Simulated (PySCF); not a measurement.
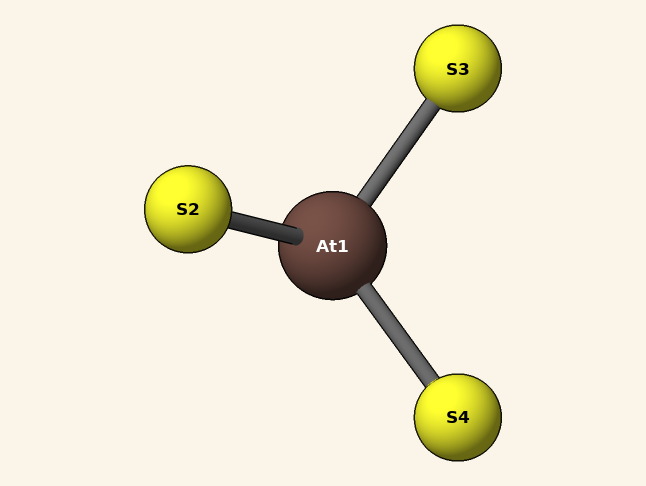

The questions are on atomic polar tensor charges. Charge −1, singlet. The computed structure is the end point of a PBE0/def2-SVPD with core potentials optimisation. Level of theory: RKS-based PBE0, At def2-SVPD with ECP60, S def2-SVPD; scalar-relativistic core potentials; density fitting (PySCF 2.14.0).

Give the atomic polar tensor charges atom by atom.

| atom | value (e) |
| --- | --- |
| At1 | 1.13 |
| S2 | −0.71 |
| S3 | −0.71 |
| S4 | −0.71 |

The PySCF run behind this (4 atoms in its input) needed 36 s (wall time) on 2 threads of Arm Neoverse V2. The host was shared with other jobs.
